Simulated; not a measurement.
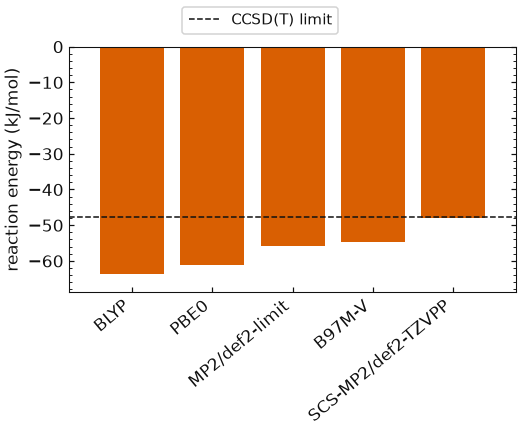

Electronic reaction energy of SiH₃OF (O[SiH2]F) + CH₃ ([CH3]) [doublet] → SiH₂OF (O[SiH]F) [doublet] + CH₄ (C) (SMILES in brackets) at several levels (functionals in def2-TZVPP unless a basis is named), isolated molecules at PBE0-D4 triple-zeta geometries, minima by their frequencies, no zero-point or thermal terms. The line is frozen-core CCSD(T) at the basis limit (MP2 extrapolated from triple and quadruple zeta, plus CCSD(T) less MP2 in a smaller set). No dispersion term is added to BLYP and PBE0. The distance of SCS-MP2/def2-TZVPP to the limit includes basis error.

Q: Which level comes closest to the line (CCSD(T) limit), and which misses most?

A: Closest SCS-MP2/def2-TZVPP (−48.1 kJ/mol), against −47.6 kJ/mol; farthest BLYP (−63.7 kJ/mol).

Q: What range do the values span, the line included?

A: From −63.7 kJ/mol (BLYP) to −47.6 kJ/mol (CCSD(T) limit).
